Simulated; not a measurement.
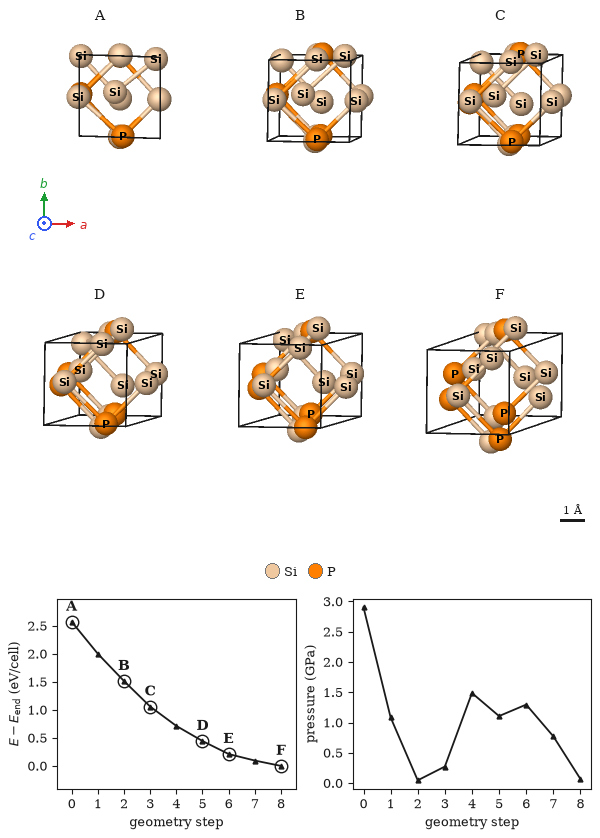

Frames of a relaxation of solid Si2P (a generated structure, set up in P1) (coarse preliminary run), marked on the history of the run. A ball-and-stick model of the cell of the calculation, reduced to other axes, seen along the c axis. Lengths and directions refer to the drawn axes.

The calculation used an electronic-structure code, DFT PBE, scalar-relativistic, plane waves, PAW. Set-up: plane-wave cutoff 420 eV; k-point mesh 6 × 6 × 2; occupations gaussian; smearing width 0.2 eV; no spin polarisation; cell and atoms relaxed; force threshold 0.025 eV/Å; at most 60 steps.

> What happens along the run?

The run was cut off at its time limit before the relaxation converged, so the last structure is only a point on the way. After 8 geometry steps the energy has fallen by 2.572 eV per cell of the calculation. The largest force component goes from 1.9 to 0.22 eV/Å. Pressure: 2.90 GPa at the start and 0.07 GPa at the end. The largest moves relative to the cell, 0.97 Å, are those of Si and P atoms. Largest moves by element: Si 0.97 Å, P 0.97 Å. The drawn cell changes as follows: a 3.424 → 3.518 Å (+2.7 %), b 3.432 → 3.520 Å (+2.5 %), c 16.714 → 16.122 Å (−3.5 %), α 90.5° → 95.8°, β 91.8° → 106.9°, γ 91.8° → 90.1°; the volume changes by −3.2 %. Some distances before and after: Si–Si 3.608 → 2.466 Å, P–Si 3.544 → 2.670 Å, P–Si 3.287 → 2.423 Å, Si–Si 3.283 → 2.468 Å. New bonds form: P–Si (3.29 → 2.42 Å), Si–Si (3.21 → 2.58 Å), Si–Si (3.28 → 2.47 Å), Si–Si (3.32 → 2.55 Å). Bond angles that change, for instance: Si–Si–Si 178.9° → 163.3°, Si–Si–Si 177.5° → 163.3°, P–Si–P 100.7° → 88.2°. The space group stays P1 (No. 1). The run took 6.2 min on 1 thread of AMD EPYC 7R43 64-Core Processor (Zen 3), on a shared host, peak memory 0.57 GiB. From step 0 to 2: a Si atom moves most (0.37 Å), energy −1.058 eV per cell of the calculation. From step 2 to 3: a Si atom moves most (0.19 Å), volume −2.0 %, energy −0.455 eV per cell of the calculation. From step 3 to 5: Si atoms move most (0.36 Å), volume −3.7 %, energy −0.615 eV per cell of the calculation. From step 5 to 6: a P atom moves most (0.20 Å), energy −0.232 eV per cell of the calculation. From step 6 to 8: a P atom moves most (0.33 Å), volume +2.7 %, energy −0.212 eV per cell of the calculation.

```tsv
step	E − E(0), meV/atom	largest force component, eV/Å	pressure, GPa	volume, Å³/atom
0	0.00	1.8526	2.90	16.351
1	-47.62	1.2124	1.08	16.424
2	-88.16	0.5682	0.05	16.336
3	-126.10	0.4190	0.27	16.004
4	-154.87	0.5803	1.49	15.559
5	-177.33	0.4022	1.11	15.407
6	-196.69	0.2524	1.30	15.404
7	-206.39	0.2752	0.77	15.538
8	-214.35	0.2241	0.07	15.827
```
